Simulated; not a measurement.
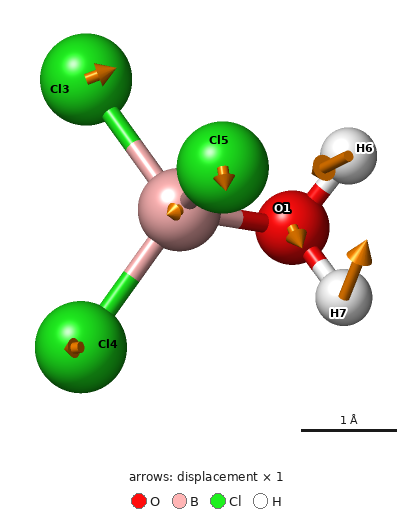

A relaxation of BH2OCl3 (coarse preliminary run). The starting structure is drawn; orange arrows show the displacements, at their true length. The two geometries are superimposed by the best rigid fit.

The picture is a ball-and-stick view, seen at a tilt.

The start comes from a force field.

Computed with RKS PBE-D4/def2-SVP. Settings: force threshold 0.03 eV/Å; at most 200 steps.

### Atoms of which element are displaced furthest, and by how much?

Hydrogen: up to 0.75 Å, against 0.35 Å for chlorine.

### What did the optimiser do to the structure, and how much energy did it gain?

After 17 accepted moves (19 points after the start) the energy has fallen by 61.3 kJ/mol. The largest force component goes from 3.4 to 0.0029 eV/Å. The line search rejected the trial steps at points 8, 13 of the run, counted from 0. The forces were under the threshold at step 4 (counted from 0), but the run went on from there. The atom that moves furthest after the best rigid fit is an H atom (0.75 Å). By element the largest moves are H 0.75 Å, Cl 0.35 Å, O 0.28 Å, B 0.19 Å. Among the contacts that change: B–O 1.473 → 1.687 Å, H–O 1.043 → 0.987 Å, B–Cl 1.872 → 1.838 Å, H–O 0.967 → 0.987 Å. Among the angles between lasting bonds that change: O–B–Cl 112.0° → 101.2°, Cl–B–Cl 107.6° → 115.6°, Cl–B–Cl 108.6° → 115.6°. Among other motions, groups turn about B–O by about 60°.

The run behind this (7 atoms in its input) needed 26 s of wall time on 2 threads of AMD EPYC 7R13. The command was `dft run in.yaml --threads 2 --pin off --events-out ev --progress --plain --max-ram 20480MiB --backend cpu`. The host was shared, and the program was a development build.
